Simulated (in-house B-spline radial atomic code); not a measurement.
# Bi⁸⁺: density, ELF and screening along the radius

Aim: the shell structure of Bi⁸⁺ in the radial density, the electron localisation function and the screened nuclear charge, under several settings.

Method: several methods, spin-polarised, as named in each step; spherical all-electron atom at the radial basis limit. Code: in-house B-spline radial atomic code version 1.

## Step 1: The atom as given

| Quantity | Value |
| --- | --- |
| element | bismuth (Z = 83) |
| charge | +8 |
| electrons | 75 |
| configuration | [Xe] 4f14 5d6 6s1 |
| nucleus | point (non-relativistic runs) or finite (X2C runs) |

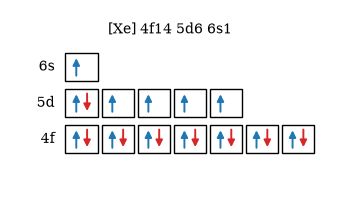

Occupation of the outer shells (arrows by Hund's rule).

Where spins are not typed, each open shell is filled with up spins first.

## Step 2: PBE, X2C, [Xe] 4f14 5d6 6s1

Settings, as recorded:

```ini
Z = 83
electrons = 75.0
configuration = [Xe] 4f14 5d6 6s1
hamiltonian = x2c
method = pbe,pbe
spin_polarised = True
nucleus = fermi
rms_radius = 5.5211
mass_number = 209
atomic_mass = 208.980398599
speed_of_light = 137.035999084
```

Launch:

```
$ python run_scf.py task.json out
```

task.json lists these runs, among others, and the program works through them in turn.

Main fields of the result record, rounded:

```text
status: converged
scf [iteration, energy, orbital gradient]:
  - [1, -21508.3488415, 0.86]
  - [2, -21514.7668192, 0.356]
  - [3, -21517.2901784, 0.0802]
  - [4, -21517.370334, 0.0276]
  - [5, -21517.3808947, 0.00845]
  - [6, -21517.3819717, 0.000271]
  - [7, -21517.381972, 0.000204]
  - [8, -21517.3819726, 8.65e-06]
  - [9, -21517.3819726, 7.45e-07]
energy [hartree]: {"total": -21517.3819726, "kinetic": 25169.6909956, "nuclear": -54239.0484653, "coulomb": 7951.39845944, "xc": -399.422962262}
orbitals [hartree, bohr; first row names the columns]:
  - ["name", "occ", "eps", "<r>", "<r^2>", "<1/r>", "r_max"]
  - ["1s up", 1.0, -3322.5864, 0.014918, 0.00031632, 116.02, 0.0086409]
  - ["1s down", 1.0, -3322.5836, 0.014918, 0.00031632, 116.02, 0.0086409]
  - ["2s up", 1.0, -600.68364, 0.065577, 0.0051603, 27.395, 0.056005]
  - ["2s down", 1.0, -600.66133, 0.065576, 0.0051602, 27.396, 0.056004]
  - ["2p up", 3.0, -517.3869, 0.059846, 0.0043992, 21.626, 0.04618]
  - ["2p down", 3.0, -517.3685, 0.059846, 0.0043991, 21.626, 0.046179]
  - ["3s up", 1.0, -148.51581, 0.17101, 0.033604, 9.7916, 0.15865]
  - ["3s down", 1.0, -148.50615, 0.17101, 0.033602, 9.7917, 0.15865]
  - ["3p up", 3.0, -124.57459, 0.17275, 0.034725, 8.2781, 0.15844]
  - ["3p down", 3.0, -124.56403, 0.17274, 0.034722, 8.2782, 0.15844]
  - ["3d up", 5.0, -99.256738, 0.1574, 0.029001, 7.6151, 0.12932]
  - ["3d down", 5.0, -99.239997, 0.15741, 0.029, 7.6149, 0.12933]
  - ["4s up", 1.0, -37.606262, 0.37694, 0.16053, 4.0961, 0.35637]
  - ["4s down", 1.0, -37.584602, 0.37696, 0.16054, 4.0951, 0.35643]
  - ["4p up", 3.0, -29.703106, 0.4012, 0.18306, 3.5348, 0.37528]
  - ["4p down", 3.0, -29.682427, 0.40117, 0.18299, 3.5344, 0.37535]
  - ["4d up", 5.0, -20.325782, 0.42224, 0.20576, 3.1414, 0.38176]
  - ["4d down", 5.0, -20.301574, 0.42201, 0.20546, 3.1422, 0.38185]
  - ["5s up", 1.0, -10.236738, 0.82088, 0.7528, 1.7157, 0.76882]
  - ["5s down", 1.0, -10.11053, 0.81707, 0.7461, 1.7275, 0.76606]
  - ["5p up", 3.0, -7.9378829, 0.91871, 0.94587, 1.4647, 0.85039]
  - ["5p down", 3.0, -7.7887453, 0.91457, 0.9381, 1.4745, 0.84664]
  - ["4f up", 7.0, -10.160401, 0.43966, 0.23029, 2.7503, 0.3418]
  - ["4f down", 7.0, -10.130476, 0.43843, 0.22868, 2.7549, 0.3418]
  - ["5d up", 5.0, -5.1967059, 1.103, 1.3742, 1.1835, 0.99217]
  - ["5d down", 1.0, -5.0284738, 1.1019, 1.374, 1.1877, 0.98707]
  - ["6s up", 1.0, -4.0020013, 1.6816, 3.1358, 0.79844, 1.6113]
sum_r [bohr^k]: {"-1": 681.5157, "1": 32.43782, "2": 25.82254}
radius_at_0.001 [bohr]: 2.798
radius_enclosing_fraction [bohr]: {"0.5": 0.3273, "0.9": 0.9903, "0.99": 1.793}
slater [hartree]:
  F0(5d up,5d up): 0.81476
  F2(5d up,5d up): 0.43637
  F4(5d up,5d up): 0.29693
  F0(5d up,5d down): 0.81522
  F2(5d up,5d down): 0.43589
  F4(5d up,5d down): 0.29641
  F0(5d up,6s up): 0.61499
  G2(5d up,6s up): 0.12158
  F0(5d down,5d down): 0.81569
  F2(5d down,5d down): 0.43543
  F4(5d down,5d down): 0.29591
  F0(5d down,6s up): 0.61508
  F0(6s up,6s up): 0.5333
```

It took 0.36 s on 1 thread, shared host.

radius_at_0.001 is where the density falls to 0.001 electrons per bohr³.

Fields along the radius, from the same record (one point in 2):

| r (bohr) | 4πr²n (1/bohr) | ELF | screened charge r·V (e) | reduced gradient s | 4πr²(n↑−n↓) |
| --- | --- | --- | --- | --- | --- |
| 0.00318 | 73.92 | 0.9984 | 80.93 | 0.7012 | 0.01436 |
| 0.00489 | 100.9 | 0.9951 | 79.92 | 0.6743 | 0.01781 |
| 0.00751 | 119.8 | 0.9768 | 78.47 | 0.7012 | 0.01673 |
| 0.0115 | 118.6 | 0.8443 | 76.48 | 0.7586 | 0.007995 |
| 0.0177 | 103.7 | 0.4106 | 73.69 | 0.6815 | -0.0005608 |
| 0.0273 | 114.4 | 0.3943 | 69.80 | 0.3366 | 0.02576 |
| 0.0419 | 153.7 | 0.7220 | 64.64 | 0.3252 | 0.1362 |
| 0.0645 | 141.0 | 0.5636 | 58.10 | 0.4821 | 0.3908 |
| 0.0991 | 127.5 | 0.4023 | 50.18 | 0.2356 | 0.6743 |
| 0.152 | 143.1 | 0.7107 | 41.05 | 0.3560 | 0.1693 |
| 0.234 | 84.95 | 0.2862 | 31.58 | 0.3426 | 0.5032 |
| 0.360 | 99.46 | 0.7056 | 22.14 | 0.2611 | 1.191 |
| 0.553 | 46.86 | 0.4140 | 15.16 | 0.5757 | 0.2896 |
| 0.850 | 24.17 | 0.5806 | 10.74 | 0.4265 | 4.326 |
| 1.31 | 8.914 | 0.5149 | 8.555 | 0.9263 | 3.893 |
| 2.01 | 1.201 | 0.2575 | 8.046 | 2.220 | 0.9454 |
| 3.09 | 0.03495 | 0.08077 | 8.001 | 10.47 | 0.03334 |
| 4.75 | 0.00004 | 0.0006003 | 8.000 | 147.9 | 0.00004 |

## Step 3: PBE, non-rel., [Kr] 4d9 4f14 5s2 5p6 5d7 5f1

Settings, as recorded:

```ini
Z = 83
electrons = 75.0
configuration = [Kr] 4d9 4f14 5s2 5p6 5d7 5f1
hamiltonian = nr
method = pbe,pbe
spin_polarised = True
```

Result record:

```text
status: converged
scf [iteration, energy, orbital gradient]:
  - [1, -20044.2302249, 1.07]
  - [2, -20053.4820085, 0.762]
  - [3, -20064.1441447, 0.11]
  - [4, -20064.3238418, 0.0312]
  - [5, -20064.3374265, 0.0112]
  - [6, -20064.3392745, 0.00139]
  - [7, -20064.3392992, 0.000498]
  - [8, -20064.3393042, 1.64e-05]
  - [9, -20064.3393042, 1.11e-06]
  - [10, -20064.3393042, 6.68e-08]
energy [hartree]: {"total": -20064.3393042, "kinetic": 20060.0157257, "nuclear": -47364.1618621, "coulomb": 7604.17894837, "xc": -364.372116093}
orbitals [hartree, bohr; first row names the columns]:
  - ["name", "occ", "eps", "<r>"]
  - ["1s up", 1.0, -2982.9698, 0.018233]
  - ["1s down", 1.0, -2982.9689, 0.018233]
  - ["2s up", 1.0, -508.6381, 0.07663]
  - ["2s down", 1.0, -508.58298, 0.076629]
  - ["2p up", 3.0, -490.27022, 0.064707]
  - ["2p down", 3.0, -490.22809, 0.064705]
  - ["3s up", 1.0, -125.90763, 0.1925]
  - ["3s down", 1.0, -125.88121, 0.19247]
  - ["3p up", 3.0, -117.14674, 0.18308]
  - ["3p down", 3.0, -117.11992, 0.18306]
  - ["3d up", 5.0, -100.81515, 0.15941]
  - ["3d down", 5.0, -100.77436, 0.15941]
  - ["4s up", 1.0, -32.165441, 0.4181]
  - ["4s down", 1.0, -32.092811, 0.41818]
  - ["4p up", 3.0, -28.291566, 0.42003]
  - ["4p down", 3.0, -28.217785, 0.42011]
  - ["4d up", 5.0, -21.134728, 0.42217]
  - ["4d down", 4.0, -21.057384, 0.42224]
  - ["4f up", 7.0, -11.395931, 0.42457]
  - ["4f down", 7.0, -11.323881, 0.42424]
  - ["5s up", 1.0, -9.0627064, 0.89553]
  - ["5s down", 1.0, -8.9369335, 0.89376]
  - ["5p up", 3.0, -7.6809985, 0.94429]
  - ["5p down", 3.0, -7.5510837, 0.94277]
  - ["5d up", 5.0, -5.3354122, 1.0785]
  - ["5d down", 2.0, -5.2012902, 1.0796]
  - ["5f up", 1.0, -2.852843, 1.5157]
sum_r [bohr^k]: {"-1": 570.6526, "1": 33.2715, "2": 26.67898}
```

Run time: 0.27 s. Hardware: 1 thread, shared host.

The record's radial tables, every 4th point:

| r (bohr) | 4πr²n (1/bohr) | ELF | screened charge r·V (e) | reduced gradient s | 4πr²(n↑−n↓) |
| --- | --- | --- | --- | --- | --- |
| 0.00310 | 29.69 | 0.9985 | 81.25 | 0.4270 | -0.0002586 |
| 0.00725 | 82.13 | 0.9902 | 79.05 | 0.5260 | -0.0006959 |
| 0.0170 | 104.4 | 0.6826 | 74.57 | 0.6870 | 0.001962 |
| 0.0398 | 129.8 | 0.5747 | 66.09 | 0.2684 | 0.1680 |
| 0.0931 | 125.0 | 0.3745 | 52.13 | 0.3458 | 1.535 |
| 0.218 | 96.65 | 0.3880 | 33.69 | 0.4456 | 0.5280 |
| 0.511 | 57.05 | 0.5320 | 16.67 | 0.5791 | 1.954 |
| 1.20 | 14.03 | 0.6676 | 8.802 | 0.7519 | 3.779 |
| 2.80 | 0.08639 | 0.002275 | 8.003 | 6.183 | 0.07639 |

## Step 4: Hartree-Fock, X2C, [Kr] 4d9 4f14 5s2 5p6 5d8

Settings, as recorded:

```ini
Z = 83
electrons = 75.0
configuration = [Kr] 4d9 4f14 5s2 5p6 5d8
hamiltonian = x2c
method = hf
spin_polarised = True
nucleus = fermi
rms_radius = 5.5211
mass_number = 209
atomic_mass = 208.980398599
speed_of_light = 137.035999084
```

Result record:

```text
status: converged
scf [iteration, energy, orbital gradient]:
  - [1, -21484.31206, 0.907]
  - [2, -21494.1813992, 0.33]
  - [3, -21496.3307168, 0.0865]
  - [4, -21496.4310944, 0.031]
  - [5, -21496.4410816, 0.0068]
  - [6, -21496.441916, 0.00339]
  - [7, -21496.4420556, 0.000118]
  - [8, -21496.4420558, 2.65e-05]
  - [9, -21496.4420558, 3.77e-06]
  - [10, -21496.4420558, 4.16e-07]
energy [hartree]: {"total": -21496.4420559, "kinetic": 25143.5746089, "nuclear": -54173.2257383, "coulomb": 7923.47153828, "exact_exchange": -390.262464698}
orbitals [hartree, bohr; first row names the columns]:
  - ["name", "occ", "eps", "<r>"]
  - ["1s up", 1.0, -3350.8436, 0.014913]
  - ["1s down", 1.0, -3350.8419, 0.014913]
  - ["2s up", 1.0, -612.26552, 0.065524]
  - ["2s down", 1.0, -612.17634, 0.06552]
  - ["2p up", 3.0, -527.25016, 0.059859]
  - ["2p down", 3.0, -527.15584, 0.059853]
  - ["3s up", 1.0, -154.39236, 0.17067]
  - ["3s down", 1.0, -154.35299, 0.17063]
  - ["3p up", 3.0, -129.62137, 0.17252]
  - ["3p down", 3.0, -129.57477, 0.17246]
  - ["3d up", 5.0, -103.39177, 0.15741]
  - ["3d down", 5.0, -103.29346, 0.15762]
  - ["4s up", 1.0, -40.759868, 0.37572]
  - ["4s down", 1.0, -40.506449, 0.37582]
  - ["4p up", 3.0, -32.438716, 0.39868]
  - ["4p down", 3.0, -32.142298, 0.399]
  - ["4d up", 5.0, -22.470974, 0.41821]
  - ["4d down", 4.0, -22.297705, 0.41767]
  - ["4f up", 7.0, -11.551783, 0.43193]
  - ["4f down", 7.0, -11.370876, 0.43183]
  - ["5s up", 1.0, -11.195345, 0.82268]
  - ["5s down", 1.0, -11.002882, 0.82081]
  - ["5p up", 3.0, -8.6684164, 0.91418]
  - ["5p down", 3.0, -8.4266009, 0.91374]
  - ["5d up", 5.0, -5.5024355, 1.0901]
  - ["5d down", 3.0, -5.3728631, 1.0992]
sum_r [bohr^k]: {"-1": 680.6764, "1": 32.29949, "2": 24.83091}
```

Wall time 0.65 s (1 thread, shared host).

The record's radial tables, every 4th point:

| r (bohr) | 4πr²n (1/bohr) | ELF | screened charge r·V (e) | reduced gradient s | 4πr²(n↑−n↓) |
| --- | --- | --- | --- | --- | --- |
| 0.00285 | 67.07 | 0.9987 | 81.14 | 0.7160 | -0.0008297 |
| 0.00650 | 115.3 | 0.9870 | 79.02 | 0.6859 | -0.001222 |
| 0.0148 | 109.5 | 0.5965 | 74.97 | 0.7528 | 0.001206 |
| 0.0337 | 134.6 | 0.5797 | 67.46 | 0.2798 | 0.09575 |
| 0.0769 | 125.6 | 0.3836 | 55.10 | 0.4383 | 1.166 |
| 0.175 | 124.0 | 0.6209 | 38.06 | 0.4536 | 0.008993 |
| 0.399 | 91.06 | 0.7056 | 20.32 | 0.3598 | 3.443 |
| 0.910 | 24.32 | 0.6786 | 10.12 | 0.4208 | 2.534 |
| 2.07 | 0.5582 | 0.03860 | 8.011 | 3.846 | 0.1064 |

## Step 5: PBE, non-rel., [Kr] 4d10 4f14 5s2 5p5 5d7 6d1

Settings, as recorded:

```ini
Z = 83
electrons = 75.0
configuration = [Kr] 4d10 4f14 5s2 5p5 5d7 6d1
hamiltonian = nr
method = pbe,pbe
spin_polarised = True
```

Result record:

```text
status: converged
scf [iteration, energy, orbital gradient]:
  - [1, -20061.1344754, 1.07]
  - [2, -20069.4026467, 0.712]
  - [3, -20077.1226186, 0.1]
  - [4, -20077.2452848, 0.0299]
  - [5, -20077.2577302, 0.00983]
  - [6, -20077.2589655, 0.000956]
  - [7, -20077.2589741, 0.000492]
  - [8, -20077.2589777, 8.24e-06]
  - [9, -20077.2589777, 6.46e-07]
energy [hartree]: {"total": -20077.2589777, "kinetic": 20072.9519825, "nuclear": -47413.3643853, "coulomb": 7628.37580957, "xc": -365.22238439}
orbitals [hartree, bohr; first row names the columns]:
  - ["name", "occ", "eps", "<r>"]
  - ["1s up", 1.0, -2982.3609, 0.018233]
  - ["1s down", 1.0, -2982.3548, 0.018233]
  - ["2s up", 1.0, -508.00806, 0.076635]
  - ["2s down", 1.0, -507.98572, 0.076634]
  - ["2p up", 3.0, -489.63364, 0.064711]
  - ["2p down", 3.0, -489.61369, 0.06471]
  - ["3s up", 1.0, -125.4186, 0.19253]
  - ["3s down", 1.0, -125.4068, 0.19252]
  - ["3p up", 3.0, -116.65145, 0.18313]
  - ["3p down", 3.0, -116.63874, 0.18312]
  - ["3d up", 5.0, -100.29059, 0.15948]
  - ["3d down", 5.0, -100.27302, 0.15948]
  - ["4s up", 1.0, -31.821557, 0.4195]
  - ["4s down", 1.0, -31.800501, 0.41942]
  - ["4p up", 3.0, -27.950622, 0.42171]
  - ["4p down", 3.0, -27.927752, 0.42158]
  - ["4d up", 5.0, -20.796346, 0.42469]
  - ["4d down", 5.0, -20.769297, 0.42441]
  - ["4f up", 7.0, -11.071734, 0.43008]
  - ["4f down", 7.0, -11.039841, 0.42899]
  - ["5s up", 1.0, -9.1212291, 0.90174]
  - ["5s down", 1.0, -8.9691534, 0.90034]
  - ["5p up", 3.0, -7.750905, 0.95092]
  - ["5p down", 2.0, -7.5958825, 0.95031]
  - ["5d up", 5.0, -5.4234359, 1.0852]
  - ["5d down", 2.0, -5.2694673, 1.0885]
  - ["6d up", 1.0, -2.5158315, 2.3024]
sum_r [bohr^k]: {"-1": 571.2454, "1": 33.74528, "2": 29.48273}
```

Wall time 0.27 s (1 thread, shared host).

The record's radial tables, every 4th point:

| r (bohr) | 4πr²n (1/bohr) | ELF | screened charge r·V (e) | reduced gradient s | 4πr²(n↑−n↓) |
| --- | --- | --- | --- | --- | --- |
| 0.00344 | 34.56 | 0.9982 | 81.06 | 0.4348 | -0.00006 |
| 0.00836 | 91.24 | 0.9841 | 78.49 | 0.5533 | 0.003758 |
| 0.0203 | 100.2 | 0.4811 | 73.19 | 0.6534 | 0.05501 |
| 0.0492 | 147.4 | 0.7019 | 63.09 | 0.3156 | 0.2148 |
| 0.119 | 135.0 | 0.5092 | 46.99 | 0.2248 | 0.6556 |
| 0.290 | 89.71 | 0.4259 | 27.19 | 0.1695 | 1.355 |
| 0.704 | 27.29 | 0.2854 | 12.78 | 0.4576 | 2.915 |
| 1.71 | 2.510 | 0.09052 | 8.304 | 1.658 | 1.104 |
| 4.14 | 0.02867 | 0.004554 | 8.001 | 9.555 | 0.02865 |

## Step 6: Results

| run | total energy (hartree) | highest level (eV) | radius holding 50 / 90 / 99 % (bohr) | radius at n = 0.001 (bohr) | ELF minima on the full grid (bohr) |
| --- | --- | --- | --- | --- | --- |
| PBE, X2C, [Xe] 4f14 5d6 6s1 | -21517.3820 | -108.90 | 0.327 / 0.990 / 1.79 | 2.80 | 0.022, 0.080, 0.23, 0.69 |
| PBE, non-rel., [Kr] 4d9 4f14 5s2 5p6 5d7 5f1 | -20064.3393 | -77.630 | 0.334 / 1.03 / 1.74 | 2.76 | 0.026, 0.093, 0.27, 0.63 |
| Hartree-Fock, X2C, [Kr] 4d9 4f14 5s2 5p6 5d8 | -21496.4421 | -146.20 | 0.328 / 0.997 / 1.65 | 2.51 | 0.022, 0.095, 0.21, 0.60 |
| PBE, non-rel., [Kr] 4d10 4f14 5s2 5p5 5d7 6d1 | -20077.2590 | -68.459 | 0.333 / 1.02 / 2.08 | 3.43 | 0.025, 0.096, 0.23, 0.70, 2.1 |

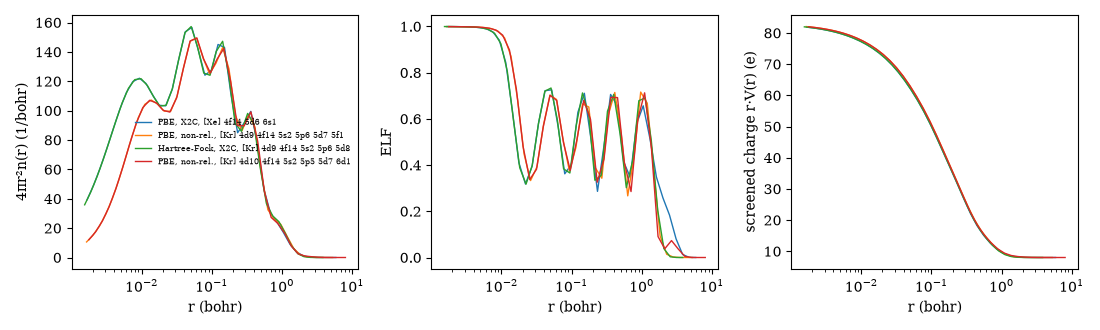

Radial density, ELF and screened nuclear charge of all runs.

What this shows: In the first run ELF has 4 minima on the grid, which mark the borders between shells. On the record's full grid the screened charge (r times the electrostatic potential) falls from 82.8 near the nucleus to 8.00 at 5.9 bohr; far out it tends to the net charge, 8. The radius that holds 99 % of the electrons runs from 1.65 bohr (Hartree-Fock, X2C, [Kr] 4d9 4f14 5s2 5p6 5d8) to 2.08 bohr (PBE, non-rel., [Kr] 4d10 4f14 5s2 5p5 5d7 6d1). The grid is coarse (about 24 % a step), so the places of minima are rough. For X2C runs ELF uses the non-relativistic kinetic energy density, and the fields carry no picture-change correction.
